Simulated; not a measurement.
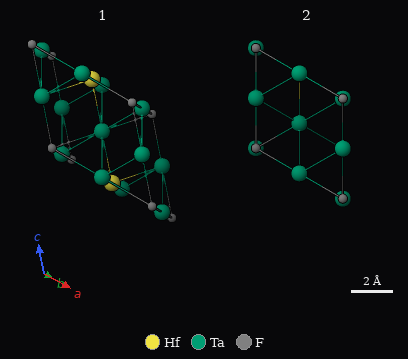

Two geometries of crystalline HfTa₄F (a generated structure, set up in I4/mmm) (coarse preliminary run), drawn at one scale. One is the start of a relaxation, the other its converged end. A ball-and-stick model of the cell of the calculation, seen along the b axis.

Level of theory: DFT PBE, scalar-relativistic, plane waves, PAW. Set-up: plane-wave cutoff 420 eV; k-point mesh 4 × 4 × 4; occupations gaussian; smearing width 0.1 eV; no spin polarisation; cell and atoms relaxed; force threshold 0.04 eV/Å; at most 70 steps.

**Which geometry has the lower energy?**

Structure 1 is the relaxed one. No atom moves by more than 0.005 Å relative to the cell. The volume changes by +17.4 %, with a = b = c 5.190 → 5.703 Å (+9.9 %), α 109.7° → 122.3°, β 109.7° → 122.3°, γ 109.0° → 86.1°. Some distances before and after: F–Hf 3.014 → 4.166 Å, Ta–Ta 3.014 → 4.166 Å, Hf–Ta 2.595 → 2.851 Å, F–Ta 2.595 → 2.851 Å. Near contacts open: Ta–Ta (3.01 → 4.17 Å). Among the angles between lasting bonds that change: Hf–Ta–Ta 125.1° → 118.9°. The space group stays I4/mmm (No. 139). The energy falls by 1.446 eV per cell of the calculation in 12 accepted moves (14 points after the start). All forces vanish by symmetry, so only the cell relaxes. Pressure: 16.60 GPa at the start and 0.12 GPa at the end. At 2 points the geometry stayed and the basis and grid were re-selected for the new cell (energy shift of 0.257 eV per cell of the calculation at most each time).

The PBE cell relaxation behind this (6 atoms in its input) took 86 s of wall time on one thread of Arm Neoverse V1, with a peak memory of 0.44 GiB. Command: `dft run input.yaml --threads 1 --pin off --max-ram 2560MiB --backend cpu --events-out ev --progress --plain --runs-dir out`. The host was shared with other jobs. The program was a development build.
